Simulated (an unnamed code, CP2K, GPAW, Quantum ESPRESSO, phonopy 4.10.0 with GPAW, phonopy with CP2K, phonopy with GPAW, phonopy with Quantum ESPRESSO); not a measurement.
# LiBeI3 (Pm-3m): modes at Γ in several programs, part 2 of 3

Is this structure of LiBeI3 (Pm-3m) stable at the zone centre, and do the programs agree?

Quantum ESPRESSO 7.5; DFT LDA, scalar-relativistic, plane waves, PseudoDojo norm-conserving pseudopotentials (first level; the others are named where they enter).

So far, highest optical zone-centre mode (no LO-TO term) (cm⁻¹): step 5 (force constants by phonopy, Quantum ESPRESSO LDA (own cell)) 96.1.

The structure was built from a prototype and need not be the compound's stable phase.

## 7. Force constants by phonopy, GPAW LDA

Level of this step: DFT LDA, scalar-relativistic, plane waves, GPAW PAW setups (phonopy 4.10.0 with GPAW).

phonons.py reads:

```python
import numpy as np
import phonopy

ph = phonopy.load('phonopy_disp.yaml', produce_fc=False, is_nac=False)
f = np.load('forces.npy')
ph.forces = f - f.mean(axis=1, keepdims=True)
ph.produce_force_constants()
ph.symmetrize_force_constants()
ph.run_qpoints([[0, 0, 0]])
print('THz', np.round(ph.qpoints.frequencies[0], 3))
ph.set_irreps([0, 0, 0], degeneracy_tolerance=0.05)
ph.show_irreps()
```

The run is started by

```
python phonons.py
```

The program printed:

```text
THz [-7.113 -7.113 -7.113 -5.186 -5.186 -5.186 -0.8   -0.8   -0.8   -0.
 -0.     0.     2.9    2.9    2.9  ]

-------------------------------
  Irreducible representations
-------------------------------
q-point: [0. 0. 0.]
Point group: m-3m
Point group at q-point: m-3m

Original rotation matrices:

     1         2         3         4         5         6
 --------  --------  --------  --------  --------  --------
  1  0  0  -1  0  0   0 -1  0   0  1  0  -1  0  0   1  0  0
  0  1  0   0 -1  0   1  0  0  -1  0  0   0 -1  0   0  1  0
  0  0  1   0  0 -1   0  0  1   0  0 -1   0  0  1   0  0 -1

     7         8         9        10        11        12
 --------  --------  --------  --------  --------  --------
  0  1  0   0 -1  0   1  0  0  -1  0  0   0 -1  0   0  1  0
 -1  0  0   1  0  0   0 -1  0   0  1  0  -1  0  0   1  0  0
  0  0  1   0  0 -1   0  0 -1   0  0  1   0  0 -1   0  0  1

    13        14        15        16        17        18
 --------  --------  --------  --------  --------  --------
 -1  0  0   1  0  0   0  1  0   0 -1  0   0  0  1   0  0 -1
  0  1  0   0 -1  0   1  0  0  -1  0  0   1  0  0  -1  0  0
  0  0 -1   0  0  1   0  0 -1   0  0  1   0  1  0   0 -1  0

    19        20        21        22        23        24
 --------  --------  --------  --------  --------  --------
  0  0  1   0  0 -1   0  0  1   0  0 -1   0  0  1   0  0 -1
  0 -1  0   0  1  0  -1  0  0   1  0  0   0  1  0   0 -1  0
  1  0  0  -1  0  0   0 -1  0   0  1  0  -1  0  0   1  0  0

    25        26        27        28        29        30
 --------  --------  --------  --------  --------  --------
  0  0 -1   0  0  1   0  0 -1   0  0  1   0  0 -1   0  0  1
  1  0  0  -1  0  0   0 -1  0   0  1  0  -1  0  0   1  0  0
  0 -1  0   0  1  0  -1  0  0   1  0  0   0  1  0   0 -1  0

    31        32        33        34        35        36
 --------  --------  --------  --------  --------  --------
  0  0 -1   0  0  1   0  1  0   0 -1  0   1  0  0  -1  0  0
[...]
37        38        39        40        41        42
 --------  --------  --------  --------  --------  --------
[...]
43        44        45        46        47        48
 --------  --------  --------  --------  --------  --------
[...]
Transformation matrix:

 1.000  0.000  0.000
 0.000  1.000  0.000
 0.000  0.000  1.000

Rotation matrices after transformation matrix:

     E         i        C4        S4       C4^2       sgh
 --------  --------  --------  --------  --------  --------
[...]
C4        S4       C4^2       sgh       C2        sgd
 --------  --------  --------  --------  --------  --------
[...]
C4^2       sgh       C2        sgd       C3        S6
 --------  --------  --------  --------  --------  --------
[...]
C2        sgd       C3        S6        C4        S4
 --------  --------  --------  --------  --------  --------
[...]
C3        S6        C2        sgd       C3        S6
 --------  --------  --------  --------  --------  --------
[...]
C4        S4        C3        S6        C4        S4
 --------  --------  --------  --------  --------  --------
[...]
0  1  0   0 -1  0   0  0  1   0  0 -1   0  0  1   0  0 -1
  1  0  0  -1  0  0   1  0  0  -1  0  0   0 -1  0   0  1  0

    C3        S6        C2        sgd       C3        S6
 --------  --------  --------  --------  --------  --------
  0 -1  0   0  1  0  -1  0  0   1  0  0   0 -1  0   0  1  0
  0  0  1   0  0 -1   0  0  1   0  0 -1   0  0 -1   0  0  1
 -1  0  0   1  0  0   0  1  0   0 -1  0   1  0  0  -1  0  0

    C2        sgd       C3        S6        C4        S4
 --------  --------  --------  --------  --------  --------
 -1  0  0   1  0  0   0  1  0   0 -1  0   1  0  0  -1  0  0
  0  0 -1   0  0  1   0  0 -1   0  0  1   0  0 -1   0  0  1
  0 -1  0   0  1  0  -1  0  0   1  0  0   0  1  0   0 -1  0

Character table:

  1 (  -7.113): T1u
    ( 3,   0.0) ( 3, 180.0) ( 1,   0.0) ( 1, 180.0) ( 1, 180.0) ( 1,   0.0)
    ( 1,   0.0) ( 1, 180.0) ( 1, 180.0) ( 1,   0.0) ( 1, 180.0) ( 1,   0.0)
    ( 1, 180.0) ( 1,   0.0) ( 1, 180.0) ( 1,   0.0) ( 0,   0.0) ( 0,   0.0)
    ( 1, 180.0) ( 1,   0.0) ( 0,   0.0) ( 0,   0.0) ( 1,   0.0) ( 1, 180.0)
    ( 0,   0.0) ( 0,   0.0) ( 1, 180.0) ( 1,   0.0) ( 0,   0.0) ( 0,   0.0)
    ( 1,   0.0) ( 1, 180.0) ( 0,   0.0) ( 0,   0.0) ( 1,   0.0) ( 1, 180.0)
    ( 0,   0.0) ( 0,   0.0) ( 1, 180.0) ( 1,   0.0) ( 0,   0.0) ( 0,   0.0)
    ( 1, 180.0) ( 1,   0.0) ( 0,   0.0) ( 0,   0.0) ( 1,   0.0) ( 1, 180.0)

  4 (  -5.186): T1u
    ( 3,   0.0) ( 3, 180.0) ( 1,   0.0) ( 1, 180.0) ( 1, 180.0) ( 1,   0.0)
    ( 1,   0.0) ( 1, 180.0) ( 1, 180.0) ( 1,   0.0) ( 1, 180.0) ( 1,   0.0)
    ( 1, 180.0) ( 1,   0.0) ( 1, 180.0) ( 1,   0.0) ( 0,   0.0) ( 0,   0.0)
    ( 1, 180.0) ( 1,   0.0) ( 0,   0.0) ( 0,   0.0) ( 1,   0.0) ( 1, 180.0)
    ( 0,   0.0) ( 0,   0.0) ( 1, 180.0) ( 1,   0.0) ( 0,   0.0) ( 0,   0.0)
    ( 1,   0.0) ( 1, 180.0) ( 0,   0.0) ( 0,   0.0) ( 1,   0.0) ( 1, 180.0)
    ( 0,   0.0) ( 0,   0.0) ( 1, 180.0) ( 1,   0.0) ( 0,   0.0) ( 0,   0.0)
    ( 1, 180.0) ( 1,   0.0) ( 0,   0.0) ( 0,   0.0) ( 1,   0.0) ( 1, 180.0)

  7 (  -0.800): T2u
[...]
10 (  -0.000): T1u
[...]
13 (   2.900): T1u
    ( 3,   0.0) ( 3, 180.0) ( 1,   0.0) ( 1, 180.0) ( 1, 180.0) ( 1,   0.0)
    ( 1,   0.0) ( 1, 180.0) ( 1, 180.0) ( 1,   0.0) ( 1, 180.0) ( 1,   0.0)
    ( 1, 180.0) ( 1,   0.0) ( 1, 180.0) ( 1,   0.0) ( 0,   0.0) ( 0,   0.0)
    ( 1, 180.0) ( 1,   0.0) ( 0,   0.0) ( 0,   0.0) ( 1,   0.0) ( 1, 180.0)
    ( 0,   0.0) ( 0,   0.0) ( 1, 180.0) ( 1,   0.0) ( 0,   0.0) ( 0,   0.0)
    ( 1,   0.0) ( 1, 180.0) ( 0,   0.0) ( 0,   0.0) ( 1,   0.0) ( 1, 180.0)
    ( 0,   0.0) ( 0,   0.0) ( 1, 180.0) ( 1,   0.0) ( 0,   0.0) ( 0,   0.0)
    ( 1, 180.0) ( 1,   0.0) ( 0,   0.0) ( 0,   0.0) ( 1,   0.0) ( 1, 180.0)
```

Numbers from this step:

```
highest optical zone-centre mode (no LO-TO term) : 96.73 cm⁻¹
lowest optical zone-centre mode                  : -237.3 cm⁻¹
```

No LO-TO term; unit eigenvectors of the mass-weighted matrix. The modes at Γ (shares of kinetic energy by element, %) (negative means imaginary):

```tsv
mode	frequency (cm⁻¹)	symmetry	Li %	Be %	I %
1	-237.3	T1u	1	96	3
2	-237.3	T1u	1	96	3
3	-237.3	T1u	1	96	3
4	-173.0	T1u	96	1	2
5	-173.0	T1u	96	1	2
6	-173.0	T1u	96	1	2
7	-26.7	T2u	0	0	100
8	-26.7	T2u	0	0	100
9	-26.7	T2u	0	0	100
10	0.0	T1u	2	2	96
11	0.0	T1u	2	2	96
12	0.0	T1u	2	2	96
13	96.7	T1u	1	0	99
14	96.7	T1u	1	0	99
15	96.7	T1u	1	0	99
```

The highest optical mode goes from 96.1 cm⁻¹ in the first level to 96.7 cm⁻¹ in the same cell.

## 8. The two compared: Quantum ESPRESSO LDA PseudoDojo 76 (own cell) and GPAW LDA 650

Modes are matched by rank at each shared wavevector, so modes of unlike symmetry can be paired where their order differs.

Worked out from the results:

| Item | Value |
| --- | --- |
| root-mean-square difference | 1.35 cm⁻¹ |
| largest difference | 2.53 cm⁻¹ |

Mode numbers are those of the first run; the acoustic modes at Γ are left out. Frequencies side by side, by row:

```tsv
q (reciprocal lattice)	mode	Quantum ESPRESSO LDA PseudoDojo 76 (own cell) (cm⁻¹)	GPAW LDA 650 (cm⁻¹)
0 0 0	1	-239.8	-237.3
0 0 0	2	-239.8	-237.3
0 0 0	3	-239.8	-237.3
0 0 0	4	-173.6	-173
0 0 0	5	-173.6	-173
0 0 0	6	-173.6	-173
0 0 0	7	-26.34	-26.68
0 0 0	8	-26.34	-26.68
0 0 0	9	-26.34	-26.68
0 0 0	13	96.07	96.73
0 0 0	14	96.07	96.73
0 0 0	15	96.07	96.73
```

The largest difference on the solved modes is 2.5 cm⁻¹, 1.1 % of the first level's largest frequency in size.

## 9. Forces on displaced atoms, GPAW LDA dzp

Atomic orbitals (dzp) on a grid make a smaller and less complete basis than plane waves.

This step: DFT LDA, scalar-relativistic, numerical atomic orbitals (dzp), GPAW PAW setups (GPAW 26.7.0).

forces.py reads:

```python
import os
import numpy as np
from ase.io import read, write
from gpaw import GPAW, FermiDirac
from glob import glob
from ase.parallel import parprint, world

def calculator(label):
    return GPAW(mode='lcao', basis='dzp', h=0.14, xc='LDA', kpts={'size': (8, 8, 8), 'gamma': True},
                occupations=FermiDirac(0.1), convergence={'density': 1e-7}, maxiter=200, txt=label + '.txt')

forces = []
for name in sorted(glob('POSCAR-*')):
    atoms = read(name, format='vasp')
    atoms.calc = calculator(name.replace('POSCAR', 'disp'))
    forces.append(atoms.get_forces())
    parprint(name, 'energy', round(atoms.get_potential_energy(), 6), 'eV  largest force', round(float(abs(forces[-1]).max()), 5), 'eV/A', flush=True)
if world.rank == 0:
    np.save('forces.npy', np.array(forces))
```

POSCAR reads:

```
Li Be I 
 1.0000000000000000
     5.2780333999999982    0.0000000000000000    0.0000000000000000
     0.0000000000000000    5.2780333999999982    0.0000000000000000
     0.0000000000000000    0.0000000000000000    5.2780333999999982
 Li  Be  I  
   1   1   3
Direct
  0.0000000000000000  0.0000000000000000  0.0000000000000000
  0.5000000000000000  0.5000000000000000  0.5000000000000000
  0.5000000000000000  0.5000000000000000  0.0000000000000000
  0.5000000000000000  0.0000000000000000  0.5000000000000000
  0.0000000000000000  0.5000000000000000  0.5000000000000000
```

displace.py reads:

```python
import phonopy
from phonopy.interface.calculator import read_crystal_structure, write_supercells_with_displacements

cell, info = read_crystal_structure('POSCAR', interface_mode='vasp')
ph = phonopy.Phonopy(cell, supercell_matrix=[1, 1, 1], primitive_matrix='P')
ph.generate_displacements(distance=0.02)
write_supercells_with_displacements('vasp', ph.supercell, ph.supercells_with_displacements)
ph.save('phonopy_disp.yaml')
print(len(ph.supercells_with_displacements), 'displaced supercells of', len(ph.supercell), 'atoms')
```

The run is started by

```
python displace.py
mpirun -n 4 gpaw python forces.py
```

The program printed:

```text
POSCAR-001 energy -12.562486 eV  largest force 0.01339 eV/A
POSCAR-002 energy -12.562546 eV  largest force 0.02157 eV/A
POSCAR-003 energy -12.561839 eV  largest force 0.05935 eV/A
```

Worked out from the results:

* net force left over, by displaced cell: 2.10e-4, 0.00133, 0.00622 eV/Å

The largest force components lie between 0.013 and 0.059 eV/Å.

## 10. From forces to phonons, GPAW LDA dzp

phonons.py is that of step 7.

The run is started by

```
python phonons.py
```

The program printed:

```text
THz [-5.667 -5.667 -5.667 -4.502 -4.502 -4.502 -0.    -0.     0.     0.757
  0.757  0.757  3.418  3.418  3.418]

-------------------------------
  Irreducible representations
-------------------------------
q-point: [0. 0. 0.]
Point group: m-3m
Point group at q-point: m-3m

Original rotation matrices:

     1         2         3         4         5         6
 --------  --------  --------  --------  --------  --------
  1  0  0  -1  0  0   0 -1  0   0  1  0  -1  0  0   1  0  0
  0  1  0   0 -1  0   1  0  0  -1  0  0   0 -1  0   0  1  0
  0  0  1   0  0 -1   0  0  1   0  0 -1   0  0  1   0  0 -1

     7         8         9        10        11        12
 --------  --------  --------  --------  --------  --------
[...]
13        14        15        16        17        18
 --------  --------  --------  --------  --------  --------
[...]
37        38        39        40        41        42
[...]
43        44        45        46        47        48
[...]
Transformation matrix:

 1.000  0.000  0.000
 0.000  1.000  0.000
[...]
C2        sgd       C3        S6        C4        S4
[...]
C3        S6        C2        sgd       C3        S6
[...]
C4        S4        C3        S6        C4        S4
[...]
C3        S6        C2        sgd       C3        S6
 --------  --------  --------  --------  --------  --------
[...]
C2        sgd       C3        S6        C4        S4
 --------  --------  --------  --------  --------  --------
[...]
0  0 -1   0  0  1   0  0 -1   0  0  1   0  0 -1   0  0  1
  0 -1  0   0  1  0  -1  0  0   1  0  0   0  1  0   0 -1  0

Character table:

  1 (  -5.667): T1u
    ( 3,   0.0) ( 3, 180.0) ( 1,   0.0) ( 1, 180.0) ( 1, 180.0) ( 1,   0.0)
    ( 1,   0.0) ( 1, 180.0) ( 1, 180.0) ( 1,   0.0) ( 1, 180.0) ( 1,   0.0)
    ( 1, 180.0) ( 1,   0.0) ( 1, 180.0) ( 1,   0.0) ( 0,   0.0) ( 0,   0.0)
[...]
4 (  -4.502): T1u
[...]
7 (  -0.000): T1u
[...]
10 (   0.757): T2u
[...]
13 (   3.418): T1u
[...]
( 0,   0.0) ( 0,   0.0) ( 1, 180.0) ( 1,   0.0) ( 0,   0.0) ( 0,   0.0)
    ( 1, 180.0) ( 1,   0.0) ( 0,   0.0) ( 0,   0.0) ( 1,   0.0) ( 1, 180.0)
```

Numbers from this step:

- highest optical zone-centre mode (no LO-TO term): 114.0 cm⁻¹
- lowest optical zone-centre mode: -189.0 cm⁻¹

No LO-TO term; unit eigenvectors of the mass-weighted matrix. Modes at Γ, with each element's share of the kinetic energy (negative means imaginary):

```tsv
mode	frequency (cm⁻¹)	symmetry	Li %	Be %	I %
1	-189.0	T1u	19	76	5
2	-189.0	T1u	19	76	5
3	-189.0	T1u	19	76	5
4	-150.2	T1u	78	21	0
5	-150.2	T1u	78	21	0
6	-150.2	T1u	78	21	0
7	0.0	T1u	2	2	96
8	0.0	T1u	2	2	96
9	0.0	T1u	2	2	96
10	25.2	T2u	0	0	100
11	25.2	T2u	0	0	100
12	25.2	T2u	0	0	100
13	114.0	T1u	1	1	99
14	114.0	T1u	1	1	99
15	114.0	T1u	1	1	99
```

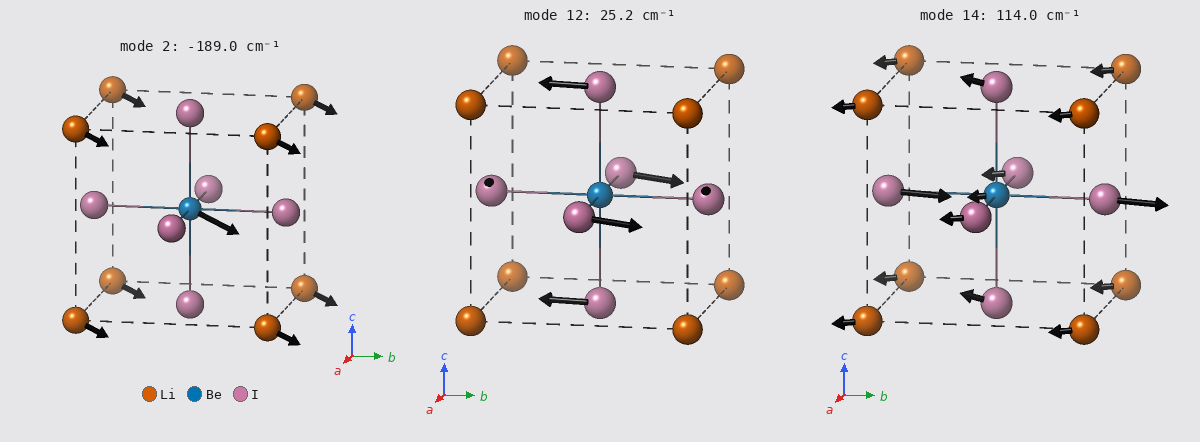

Displacement patterns of modes 2, 12 and 14 at Γ; arrows are exaggerated. Some periodic images of atoms are drawn too.

The highest optical mode goes from 96 cm⁻¹ in the first level to 114 cm⁻¹ in the same cell.

## 11. Side by side: Quantum ESPRESSO LDA PseudoDojo 76 (own cell) and GPAW LDA dzp

Worked out from the results:

```yaml
root_mean_square_difference: 39.08 cm⁻¹
largest_difference: 51.58 cm⁻¹
```

Optical modes, paired by symmetry label. Frequencies side by side, by row:

```tsv
q (reciprocal lattice)	mode	Quantum ESPRESSO LDA PseudoDojo 76 (own cell) (cm⁻¹)	GPAW LDA dzp (cm⁻¹)
0 0 0	1	-239.8	-189
0 0 0	2	-239.8	-189
0 0 0	3	-239.8	-189
0 0 0	4	-173.6	-150.2
0 0 0	5	-173.6	-150.2
0 0 0	6	-173.6	-150.2
0 0 0	7	-26.34	25.24
0 0 0	8	-26.34	25.24
0 0 0	9	-26.34	25.24
0 0 0	13	96.07	114
0 0 0	14	96.07	114
0 0 0	15	96.07	114
```

The largest difference on the solved modes is 51.6 cm⁻¹, 22 % of the first level's largest frequency in size, on a mode that goes from 26i to 25 cm⁻¹.

## 12. Forces on displaced atoms, CP2K GFN1-xTB

Extended tight binding keeps a minimal basis and fitted matrix elements, to save cost against DFT; its parameters were fitted to molecules.

This step: GFN1-xTB tight binding, periodic (CP2K 2026.2).

forces.py reads:

```python
import os
import numpy as np
from ase.io import read, write
from ase.calculators.cp2k import CP2K
from glob import glob

INP = '''&FORCE_EVAL
 &DFT
  &QS
   METHOD xTB
   EPS_DEFAULT 1E-12
   &XTB
    GFN_TYPE 1
    DO_EWALD T
    CHECK_ATOMIC_CHARGES F
   &END
  &END
  &POISSON
   &EWALD
    EWALD_TYPE SPME
    ALPHA 1.0
    GMAX 75
   &END
  &END
  &KPOINTS
   SCHEME MONKHORST-PACK 8 8 8
   GAMMA_CENTERED T
  &END
  &SCF
   EPS_SCF 1E-6
   SCF_GUESS ATOMIC
   ADDED_MOS 10
   &DIAGONALIZATION
   &END
   &MIXING
    METHOD BROYDEN_MIXING
    ALPHA 0.2
    NBUFFER 10
   &END
   &SMEAR
    METHOD FERMI_DIRAC
    ELECTRONIC_TEMPERATURE 1160
   &END
  &END
 &END
&END'''

def calculator(label):
    return CP2K(command='mpirun -n 4 cp2k.psmp -s', label=label, xc=None, basis_set=None, basis_set_file=None, potential_file=None,
                pseudo_potential=None, cutoff=None, max_scf=200, poisson_solver=None, stress_tensor=False, print_level='MEDIUM', inp=INP)

forces = []
for name in sorted(glob('POSCAR-*')):
    atoms = read(name, format='vasp')
    atoms.calc = calculator(name.replace('POSCAR', 'disp'))
    forces.append(atoms.get_forces())
    print(name, 'energy', round(atoms.get_potential_energy(), 6), 'eV  largest force', round(float(abs(forces[-1]).max()), 5), 'eV/A', flush=True)
    atoms.calc.close()
np.save('forces.npy', np.array(forces))
```

POSCAR is that of step 9.

Changes to displace.py since step 9:

```diff
@@ -5,3 +5,3 @@
 ph = phonopy.Phonopy(cell, supercell_matrix=[1, 1, 1], primitive_matrix='P')
-ph.generate_displacements(distance=0.02)
+ph.generate_displacements(distance=0.03)
 write_supercells_with_displacements('vasp', ph.supercell, ph.supercells_with_displacements)
```

The run is started by

```
python displace.py
python forces.py
```

The program printed:

```text
POSCAR-001 energy -359.151019 eV  largest force 0.03072 eV/A
POSCAR-002 energy -359.150538 eV  largest force 0.05241 eV/A
POSCAR-003 energy -359.149202 eV  largest force 0.12837 eV/A
```

Numbers from this step:

```yaml
net_force_left_over_by_displaced_cell: 0, 0, 0 eV/Å
```

The largest force components lie between 0.031 and 0.13 eV/Å.

(Part 2 of 3 ends here.)

[Host names and launcher messages were left out of these logs when they were recorded.]

[Logs are printed without paths, hosts, clocks, repeated set-up lines and the standing remarks that a program may print on its own settings, such as how far it seeks lower states.]

[Hosts, paths, dates, database ids (printed as entryN), source tags and the programs' standing remarks are cut or masked in the printed files.]
